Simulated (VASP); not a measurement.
# Run report: Si127C128 (charge −1), hyperfine calculation (part 1 of 9)

The run: hyperfine calculation of Si127C128 (defect cell, 255 atoms in the cell, total charge −1). Method and program: Kohn-Sham DFT of a periodic cell, PBE, VASP PAW PBE potentials, recommended (VASP 6.6.1).

The run did not end well.

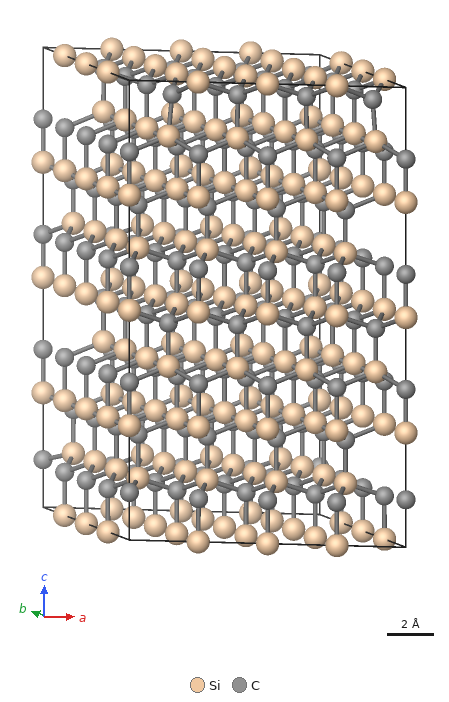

*The structure as given in the input (ball-and-stick view of the cell of the calculation, seen slightly off an axis). An atom can appear more than once, as a periodic image.*

Near neighbours in the periodic cell (some may lie outside the picture): Si has 4 C at 1.83 to 1.93 Å; C has 3 Si at 1.83 to 1.84 Å; C has 4 Si at 1.88 to 1.93 Å.

## INCAR
```
SYSTEM = Si127C128
PREC = Accurate
ENCUT = 420
EDIFF = 1E-7
ISMEAR = 0
SIGMA = 0.01
LREAL = .False.
LASPH = .True.
NELM = 100
ALGO = Fast
ISIF = 2
LWAVE = .False.
LCHARG = .False.
ISPIN = 2
MAGMOM = 0 0 0 0 0 0 0 0 0 0 0 0 0 0 0 0 0 0 0 0 0 0 0 0 0 0 0 0 0 0 0 0 0 0 0 0 0 0 0 0 0 0 0 0 0 0 0 0 0 0 0 0 0 0 0 0 0 0 0 0 0 0 0 0 0 0 0 0 0 0 0 0 0 0 0 0 0 0 0 0 0 0 0 0 0 0 0 0 0 0 0 0 0 0 0 0 0 0 0 0 0 0 0 0 0 0 0 0 0 0 0 0 0 0 0 0 0 0 0 0 0 0 0 0 0 0 0 0.75 0 0 0 0 0 0 0.75 0 0 0 0 0 0 0 0 0 0 0 0 0 0 0 0 0 0 0 0 0 0 0 0 0 0 0 0 0 0 0 0 0 0 0 0 0 0 0 0 0 0 0 0 0 0 0 0 0 0 0 0 0 0 0 0 0 0 0 0 0 0 0 0 0 0 0 0 0 0 0 0 0 0 0 0 0 0 0 0 0 0 0 0 0 0 0 0 0 0 0 0 0 0 0 0.75 0 0 0 0 0 0 0 0 0 0 0 0 0 0 0 0 0 0 0 0 0 0 0 0.75
LORBIT = 11
NUPDOWN = 3
GGA = PE
LHYPERFINE = .True.
NELECT = 1021
ISYM = 0
NCORE = 1
LDMATRIX = .True.
NGYROMAG = -8.4655 10.7084
LEFG = .True.
LUSENCCL = .False.
```

## KPOINTS
```
Automatic mesh
0
Gamma
  1 1 1
  0 0 0
```

## POSCAR
```
Si127C128                               
1.0
   12.3760000000      0.0000000000      0.0000000000
   -6.1880000000     10.7179303972      0.0000000000
    0.0000000000      0.0000000000     20.2600000000
  Si              C             
   127   128
Direct
     0.0834256719688270    0.1668513315191148    0.1244042745706941
     0.9999999894012098    0.9999999879942520    0.2488687220315396
     0.1664989453361398    0.0832494710231722    0.3746978588016834
     0.0000000038910513    0.9999999981171948    0.4998083922963609
     0.0832944966562241    0.1665889891129628    0.6249629264521170
     0.0000000034754364    0.9999999999810822    0.7503146883405359
     0.1668412258455849    0.0834206284363348    0.8754664002916673
     0.0005105743702864    0.2492503997376600    0.0000444441410619
     0.0833183146972060    0.4166095760388330    0.1248551481538803
     0.0001827040404783    0.2502176573139341    0.2498444231033523
     0.1666302483734042    0.3332605072298619    0.3748330683944133
     0.9999728766554755    0.2499478840378045    0.4998557860284332
     0.0833687490467862    0.4167289514179741    0.6249281890318168
     0.0002257130030436    0.2501591549613320    0.7499098192961816
     0.1665038312782793    0.3330076686168556    0.8748643221234909
     0.0004114677267531    0.5002057248087257    0.9999746848185085
     0.0833183100850347    0.6667087231829082    0.1248551532098753
     0.0000568831687791    0.5000284357862671    0.2497528655905234
     0.1666321612629039    0.5833160808000842    0.3748466247719638
     0.9999528560678408    0.4999764277537861    0.4998783848957398
     0.0833687470314980    0.6666397967106629    0.6249281951777061
     0.0000967824499711    0.5000483911169297    0.7500459544794043
     0.1666750816850583    0.5833375504714193    0.8749668285051655
     0.0005105642753330    0.7512601489764096    0.0000444538597943
     0.0834256696790949    0.9165743238711680    0.1244042821527150
     0.0001827057641761    0.7499650352363563    0.2498444273893422
     0.1666302491041710    0.8333697392049906    0.3748330700082035
     0.9999728786230139    0.7500249905692571    0.4998557890435698
     0.0832944977786793    0.9167055021498905    0.6249629304454460
     0.0002257095300026    0.7500665562791098    0.7499098218107462
     0.1665038195013117    0.8334961863178959    0.8748643277360603
     0.2487398418134106    0.9994894466558745    0.0000444586019702
     0.3329096441384020    0.1664548284579368    0.1246487593786226
     0.2500349540847279    0.9998172825224860    0.2498444259873359
     0.4166951287778389    0.0833809117432394    0.3748788425730215
     0.2499750057203605    0.0000271180706835    0.4998557897191189
     0.3333375116434666    0.1666687525230063    0.6249977470165252
     0.2499334382081831    0.9997742921104567    0.7499098254355365
     0.4161024626012292    0.0829857053393912    0.8751256547657591
     0.2487398675688105    0.2492504416359559    0.0000444451621211
     0.3332912711530333    0.4166095882860944    0.1248551527480752
     0.2500349538093619    0.2502176683271563    0.2498444273023066
     0.4166951267745300    0.3333142133809906    0.3748788416886079
     0.2499750017500272    0.2499478789460734    0.4998557872345490
     0.3333601980913757    0.4167289497565260    0.6249281888905593
     0.2499334419367291    0.2501591598691381    0.7499098137730281
     0.4161024638961243    0.3331167683823189    0.8751256463784942
     0.2499706372841421    0.4999412941477323    0.9997999146019697
     0.3333333460296553    0.6666666679237613    0.1248269799166314
     0.2500063101851849    0.5000126116629767    0.2497943146804827
     0.4166839173330097    0.5833160815013273    0.3748466256062353
     0.2499950223144847    0.4999900484984693    0.4998644760364447
     0.3333333298194792    0.6666666703286220    0.6249823118777879
     0.2500119251811510    0.5000238631720388    0.7500114068628616
     0.4166624605707917    0.5833375578116562    0.8749668207443539
     0.2499706207288107    0.7500293906441572    0.9997999193786048
     0.3332912661491229    0.9166816859279224    0.1248551526570997
     0.2500063118724292    0.7499936880615610    0.2497943134223493
     0.4166839164524090    0.8333678341337548    0.3748466261506366
     0.2499950216345233    0.7500049743926591    0.4998644755511945
     0.3333601952775614    0.9166312466618268    0.6249281965875717
     0.2500119200669158    0.7499880789803072    0.7500114135405274
     0.4166624604001199    0.8333249159646168    0.8749668311275210
     0.4997942719123394    0.9995885233112105    0.9999746852199237
     0.5833009983869489    0.1666019951490255    0.1246941826275185
     0.4999715611172769    0.9999431086402831    0.2497528621516532
     0.6666857847283677    0.0833809110502326    0.3748788401286272
     0.5000235665673354    0.0000471394861968    0.4998783867823485
     0.5833349283934870    0.1666698623594975    0.6250495351119824
     0.4999516035510089    0.9999032095720940    0.7500459608837186
     0.6668832457536686    0.0829857031383051    0.8751256477169231
     0.4995666458178193    0.2497833295872715    0.9997093903901799
     0.5833010012567650    0.4166989941806019    0.1246941838206270
     0.4998944681143673    0.2499472326864114    0.2496861306576743
     0.6666666624866846    0.3333333307634646    0.3748138201018352
     0.5000314184559352    0.2500157073453969    0.4999103734312590
     0.5833349293627044    0.4166650663525014    0.6250495300734097
     0.4998540684884464    0.2499270345089715    0.7501468697059058
     0.6666666617500188    0.3333333294094427    0.8751203304455203
     0.4997942615692894    0.5002057533063690    0.9999746825065913
     0.5833904229531567    0.6667087304576965    0.1248551520239400
     0.4999715563719639    0.5000284427204610    0.2497528634078209
     0.6666857851008754    0.5833048740355420    0.3748788409449610
     0.5000235681494298    0.4999764250159303    0.4998783830716895
     0.5832710412132485    0.6666397930332493    0.6249281893498684
     0.4999516008351301    0.5000483947409556    0.7500459543108235
     0.6668832315535221    0.5838975350923056    0.8751256435022533
     0.5000587495461893    0.7500293887922689    0.9997999154223448
     0.5833904289617067    0.9166816822629761    0.1248551460306016
     0.4999873909416077    0.7499936894666606    0.2497943128818477
     0.6667394909454207    0.8333697450819334    0.3748330687626575
     0.5000099485800706    0.7500049745721764    0.4998644772964068
     0.5832710449418532    0.9166312483008802    0.6249281900454899
     0.4999761541158810    0.7499880832353882    0.7500114083985023
     0.6669923643158113    0.8334961858766802    0.8748643255296682
     0.7507496398541678    0.9994894503167733    0.0000444457488809
     0.8335451845542982    0.1664548218824720    0.1246487520837352
     0.7497823360522657    0.9998172869854363    0.2498444225913042
     0.9167505179435694    0.0832494722672243    0.3746978571971527
     0.7500521148606285    0.0000271222522028    0.4998557886133954
     0.8333312431859030    0.1666687624644915    0.6249977472080268
     0.7498408584509162    0.9997743029045355    0.7499098219456605
     0.9165794134525417    0.0834206084485727    0.8754664097053669
     0.7502166731443153    0.2497833215010309    0.9997093852753696
     0.8333979847862656    0.4166989857262432    0.1246941834069409
     0.7500527578530710    0.2499472297520602    0.2496861275340693
     0.9166190777655705    0.3333142129603959    0.3748788400346375
     0.7499842838526554    0.2500157089952745    0.4999103711287074
     0.8333301325882938    0.4166650662872637    0.6250495309804257
     0.7500729630584106    0.2499270381986815    0.7501468718757719
     0.9170142947872477    0.3331167544524464    0.8751256445696618
     0.7502166661265824    0.5004333422547967    0.9997093883569099
     0.8335451793060176    0.6670903471458186    0.1246487597296262
     0.7500527584308107    0.5001055207850894    0.2496861304024545
     0.9166190798019240    0.5833048630800537    0.3748788414838382
     0.7499842875454977    0.4999685762169124    0.4999103725409705
     0.8333312458565699    0.6666624843476594    0.6249977486717835
     0.7500729609371843    0.5001459253496481    0.7501468680541304
     0.9170142897525368    0.5838975305340316    0.8751256470641001
     0.7507495951218425    0.7512601453470006    0.0000444433068021
     0.8331486673529234    0.9165743260631297    0.1244042746086573
     0.7497823301332781    0.7499650293096227    0.2498444272910444
     0.9167505176881221    0.8335010404934797    0.3746978584892914
     0.7500521157694652    0.7500249938306593    0.4998557904405432
     0.8334110120159842    0.9167055052821728    0.6249629273114222
     0.7498408439058876    0.7500665519970156    0.7499098135424306
     0.9165793848390490    0.8331587723795416    0.8754663967422464
     0.0000000113193302    0.9999999969654314    0.1034029895315248
     0.0839693906674609    0.1679387763980973    0.2195422940317741
     0.0000000002414506    0.9999999991724002    0.3433591016237466
     0.1666327457640043    0.0833163699770483    0.4689265125071868
     0.9999999994000730    0.9999999952855995    0.5935262622532581
     0.0833041114475440    0.1666082244825687    0.7188496154194951
     0.0000000040792970    0.9999999961037842    0.8441462742136582
     0.1834236020089814    0.0917118581412265    0.9660083866234009
     0.0002864029477764    0.2504932787753889    0.0938523934370782
     0.0834236595002045    0.4168977196318001    0.2191175135267998
     0.9999102234570766    0.2500844922571665    0.3437937236346658
     0.1666672752045574    0.3333345521976683    0.4690001670092337
     0.0000006913460364    0.2500075080107808    0.5936099182086220
     0.0834379676673592    0.4168596982366476    0.7188301108030105
     0.0004453300297148    0.2503923102635707    0.8431233810171218
     0.1669016165610230    0.3338032462404499    0.9689934499465881
     0.0002036720987825    0.5001018244682467    0.0938789137637118
     0.0834236599087790    0.6665259261623238    0.2191175190392442
     0.9999405438366614    0.4999702690861516    0.3436979034696326
     0.1666420826407336    0.5833210404255870    0.4689981453399458
     0.9999509449849189    0.4999754722467307    0.5936048476454846
     0.0834379618973748    0.6665782740638961    0.7188301168945433
     0.0000455453206299    0.5000227733394216    0.8436683498755759
     0.1669325458280075    0.5834662953087584    0.9690743827915753
     0.0002863891194776    0.7497931019568110    0.0938524000572115
     0.0839693816892942    0.9160305962971563    0.2195422994998309
     0.9999102278033787    0.7498257333451879    0.3437937228359819
     0.1666672755117241    0.8333327214186940    0.4690001677048758
     0.0000006924901070    0.7499931784971491    0.5936099225842931
     0.0833041156429333    0.9166958819135397    0.7188496199780614
     0.0004453123391799    0.7500530096524051    0.8431233814010429
     0.1669015913964927    0.8330984202122500    0.9689934693302696
     0.2502068878728441    0.9997136137316061    0.0938524047504704
     0.3332631857225456    0.1666315915600425    0.2190473531819462
     0.2501742636810154    0.0000897661741459    0.3437937202372600
     0.4167024839334262    0.0833693322585129    0.4690289276201982
     0.2500068165322213    0.9999993015858771    0.5936099232188139
     0.3333395138349248    0.1666697610735847    0.7189467228597857
     0.2499469814120958    0.9995546916793159    0.8431233856798459
     0.4173292762731974    0.0829093981362940    0.9691814609019407
     0.2502068986604444    0.2504933014774878    0.0938524020983473
     0.3334740650450429    0.4168977238401692    0.2191175152787901
     0.2501742602032705    0.2500844926709581    0.3437937211143270
     0.4167024818552095    0.3333331488964347    0.4690289270221920
     0.2500068166377130    0.2500075055283635    0.5936099214625200
     0.3334217243691896    0.4168597002050394    0.7188301110934698
     0.2499469853727387    0.2503923205784873    0.8431233760284640
     0.4173292942208233    0.3344199108878933    0.9691814525254576
     0.2500554022553771    0.5001107925821581    0.0937697287361279
     0.3333333377263737    0.6666666628057002    0.2190847466409076
     0.2500024812563437    0.5000049642362804    0.3437065920639732
     0.4166789597317261    0.5833210423886557    0.4689981461749683
     0.2500188644050557    0.5000377302705108    0.5935892770600485
     0.3333333332023206    0.6666666832809133    0.7189775702071817
     0.2500428274242220    0.5000856695509834    0.8436728232907462
     0.4165337354329742    0.5834662982940034    0.9690743735241033
     0.2500553943550159    0.7499446068159246    0.0937697354011844
     0.3334740656302594    0.9165763343614396    0.2191175170530398
     0.2500024833745060    0.7499975195540755    0.3437065904147332
     0.4166789603126659    0.8333579165364637    0.4689981467476066
     0.2500188600820437    0.7499811345843891    0.5935892801060129
     0.3334217233238630    0.9165620408197575    0.7188301200047216
     0.2500428188482844    0.7499571870533543    0.8436728345407740
     0.4165337239813535    0.8330674527349039    0.9690743832036586
     0.4998981645323177    0.9997963132008216    0.0938789201137075
     0.5833317666470517    0.1666635430798534    0.2190037142779270
     0.5000297251482498    0.0000594530207228    0.3436979010182437
     0.6666668476593233    0.0833693324590505    0.4690289272970035
     0.5000245246316891    0.0000490548584559    0.5936048532171959
     0.5833422367786316    0.1666844695530206    0.7190856209060309
     0.4999772291417735    0.9999544550666176    0.8436683535059784
     0.6655801396551743    0.0829093898858165    0.9691814506904534
     0.4998960389312213    0.2499480183178240    0.0936892133927095
     0.5833317693311874    0.4166682161123157    0.2190037168052482
     0.5000371841805273    0.2500185894953436    0.3436502049446439
     0.6666666617092611    0.3333333322156740    0.4689930850597976
     0.5000279295273491    0.2500139612232085    0.5936752069567699
     0.5833422351704005    0.4166577628905009    0.7190856150454609
     0.4998726514461563    0.2499363267772017    0.8438319366115600
     0.6666666630187041    0.3333333327430963    0.9691402375693450
     0.4998981617393154    0.5001018425966457    0.0938789135163631
     0.5831022751795181    0.6665259289408806    0.2191175131019541
     0.5000297242139947    0.4999702697703585    0.3436979046868697
     0.6666668459890326    0.5832975143609870    0.4690289292180193
     0.5000245253514495    0.4999754682798628    0.5936048454982000
     0.5831403011480727    0.6665782733889456    0.7188301115795793
     0.4999772204825889    0.5000227832422294    0.8436683467393241
     0.6655801056325649    0.5826707135264578    0.9691814492351370
     0.4998892342076177    0.7499446073388858    0.0937697248024898
     0.5831022752931129    0.9165763345371052    0.2191175107361055
     0.4999950359861157    0.7499975179755458    0.3437065912210575
     0.6666654433272153    0.8333327198179146    0.4690001702056501
     0.4999622674552407    0.7499811338411214    0.5935892787014621
     0.5831403122490401    0.9165620420868391    0.7188301147163296
     0.4999143592650956    0.7499571881005965    0.8436728264882192
     0.6661968063610230    0.8330984102634694    0.9689934541420996
     0.7495067356365969    0.9997136065062432    0.0938523918889267
     0.8333684021579708    0.1666315902036670    0.2190473459491139
     0.7499155032824143    0.0000897688707570    0.3437937233092277
     0.9166836223270003    0.0833163720759134    0.4689265133796076
     0.7499924892152383    0.9999993070737666    0.5936099215324522
     0.8333302475032022    0.1666697708905577    0.7189467197503966
     0.7496077106505342    0.9995546859910488    0.8431233838519765
     0.9082882920057004    0.0917117632850500    0.9660083903722091
     0.7500519741626587    0.2499480077001554    0.0936892080605295
     0.8333364468935263    0.4166682202122023    0.2190037137406441
     0.7499813967335260    0.2500185939727481    0.3436502037794484
     0.9166306611211248    0.3333331460934452    0.4690289270858496
     0.7499860300105663    0.2500139648905979    0.5936752051236152
     0.8333155319712872    0.4166577655414115    0.7190856158013778
     0.7500636703198761    0.2499363256147961    0.8438319390826332
     0.9170906056536160    0.3344198703437948    0.9691814519922088
     0.7500519736843373    0.5001039563198998    0.0936892100098537
     0.8333684044862391    0.6667368036938289    0.2190473507410244
     0.7499813973269815    0.4999628018704672    0.3436502057004674
     0.9166306615026996    0.5832975124910322    0.4690289277934228
     0.7499860350052611    0.4999720695290692    0.5936752048608723
     0.8333302415387003    0.6666604789039026    0.7189467222097666
     0.7500636667043208    0.5001273450316118    0.8438319390080196
     0.9170905945165321    0.5826707154067335    0.9691814558532202
     0.7495067163709900    0.7497931004948937    0.0938523980829060
     0.8320612167626869    0.9160305942329542    0.2195422940120138
     0.7499155045733423    0.7498257346202589    0.3437937253758954
     0.9166836230231136    0.8333672499326104    0.4689265156518134
     0.7499924885174089    0.7499931777924481    0.5936099230534410
     0.8333917742348408    0.9166958862656868    0.7188496164458341
     0.7496076882341141    0.7500530111709081    0.8431233749730258
     0.9082881793115459    0.8165764093834421    0.9660083802653828
```

Run on 1 × NVIDIA H100 80GB, 1 thread of AMD EPYC (Zen 3), 1656 GiB of memory available, shared host.

Run as:
```bash
cat potpaw_PBE.64/Si/POTCAR potpaw_PBE.64/C/POTCAR > POTCAR
mpirun -np 1 vasp_std > vasp.out
```

## OSZICAR
```
N       E                     dE             d eps       ncg     rms          rms(c)
DAV:   1     0.297977409759E+04    0.29798E+04   -0.41178E+05  2576   0.122E+03
DAV:   2    -0.176916687783E+04   -0.47489E+04   -0.45251E+04  3152   0.235E+02
DAV:   3    -0.212328896648E+04   -0.35412E+03   -0.35029E+03  3008   0.623E+01
DAV:   4    -0.213265721262E+04   -0.93682E+01   -0.93221E+01  3016   0.110E+01
DAV:   5    -0.213299962485E+04   -0.34241E+00   -0.34176E+00  3048   0.199E+00    0.980E+01
RMM:   6    -0.189720309235E+04    0.23580E+03   -0.70495E+02  2638   0.232E+01    0.461E+01
RMM:   7    -0.190395873124E+04   -0.67556E+01   -0.32389E+02  2750   0.167E+01    0.217E+01
RMM:   8    -0.189952387096E+04    0.44349E+01   -0.39659E+01  2718   0.676E+00    0.780E+00
RMM:   9    -0.189952741646E+04   -0.35455E-02   -0.37259E+00  2916   0.276E+00    0.355E+00
RMM:  10    -0.189917717425E+04    0.35024E+00   -0.70868E-01  2996   0.968E-01    0.146E+00
RMM:  11    -0.189915753148E+04    0.19643E-01   -0.55444E-01  3013   0.638E-01    0.676E-01
RMM:  12    -0.189917484171E+04   -0.17310E-01   -0.65250E-02  2929   0.292E-01    0.467E-01
RMM:  13    -0.189917686347E+04   -0.20218E-02   -0.19407E-02  3115   0.136E-01    0.379E-01
RMM:  14    -0.189917265961E+04    0.42039E-02   -0.33857E-02  2994   0.164E-01    0.742E-02
RMM:  15    -0.189917349251E+04   -0.83290E-03   -0.67692E-03  3188   0.929E-02    0.154E-01
```

Timing: the VASP run behind this (255 atoms in its input) was stopped at its time limit after 1.7 h of wall time on one NVIDIA H100 GPU, with one MPI rank of AMD EPYC 7R13 (Zen 3). The machine and GPU were shared, so the time is rough.
